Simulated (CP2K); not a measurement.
# 1,1-difluoroethylene: bond lengths and angles

1,1-difluoroethylene (C₂H₂F₂), its geometry optimised with PBE in CP2K. Hydrogen atoms carry no label.

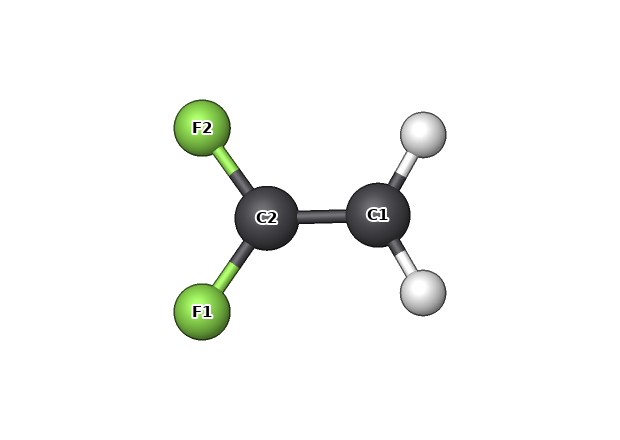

All atoms other than hydrogen lie in one plane, to within 0.01 Å.

| bond | length (Å) |
| --- | --- |
| C1–C2 | 1.326 |
| C2–F1 | 1.341 |
| C2–F2 | 1.341 |

| angle | degrees |
| --- | --- |
| C1–C2–F1 | 125.3 |
| C1–C2–F2 | 125.2 |
| F1–C2–F2 | 109.5 |

Measured cost: 2 min on 2 threads of Arm Neoverse V2, shared host (CP2K, relaxation, PBE, C2H2F2, 6 atoms, basis TZV2P-MOLOPT).
